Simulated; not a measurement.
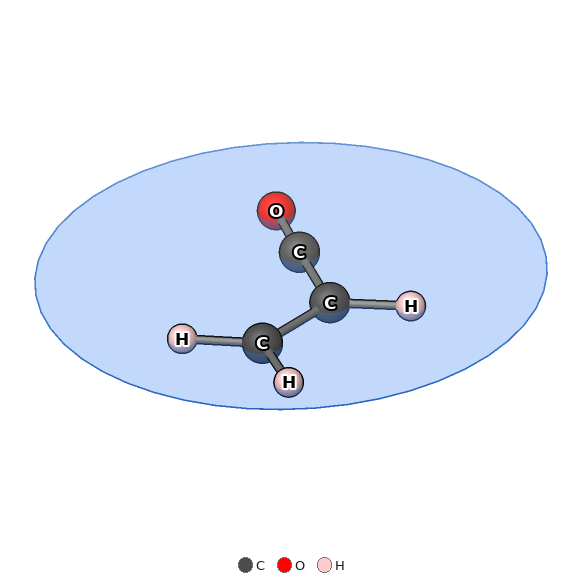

All proper rotation axes (lines) and mirror planes (discs) of the structure are drawn in. Depth is shown by fading: the farther an atom, the more it takes the colour of the background. State: charge +1, singlet. The computed structure is the end point of a PBE-D4/def2-SVP optimisation. No frequency run is at hand to confirm it as a minimum.

> Name the symmetry elements and the point group.

It has 1 mirror plane. Point group Cs. The group has 2 operations. The geometry is achiral, and symmetry allows a dipole moment.

The run behind this (7 atoms in its input) took 7 s of wall time on 2 threads of Intel Xeon 6975P-C. The host was shared, so the time is rough. The program was a development build.
